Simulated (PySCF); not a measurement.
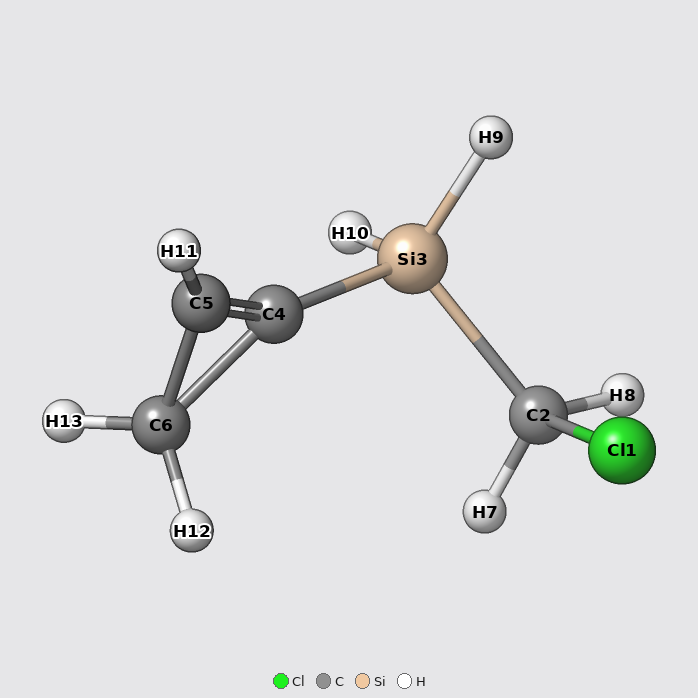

The computed structure is the end point of a GFN2-xTB optimisation. No frequency run is at hand to confirm it as a minimum. Method: B3LYP/pcJ-1 indirect spin-spin coupling, non-relativistic, gas phase (PySCF 2.14.0). Isotopes: 13C, 1H, 29Si.

Give the spin–spin coupling constants of these pairs, with the number of bonds between them: C2/Si3, Si3/C4, Si3/H9, Si3/H10, Si3/H7, Si3/C5, Si3/H11, Si3/H13, Si3/H12.

```csv
pair,bonds apart,J (Hz)
"C2, Si3",1,−55.4
"Si3, C4",1,−91.1
"Si3, H9",1,−238.8
"Si3, H10",1,−216.8
"Si3, H7",2,2.7
"Si3, C5",2,0.6
"Si3, H11",3,−1.5
"Si3, H13",3,1.8
"Si3, H12",3,1.7
```

The geometry is semi-empirical. Around Si such bond lengths and angles can be off by a tenth of an ångström or more and by several degrees, and values that hang on the shape move with them.

Time and hardware: the B3LYP/pcJ-1 indirect spin-spin coupling run behind this (13 atoms in its input) took 83 s on one thread of Arm Neoverse N1, with a peak memory of 0.94 GiB. The host was shared with other jobs.
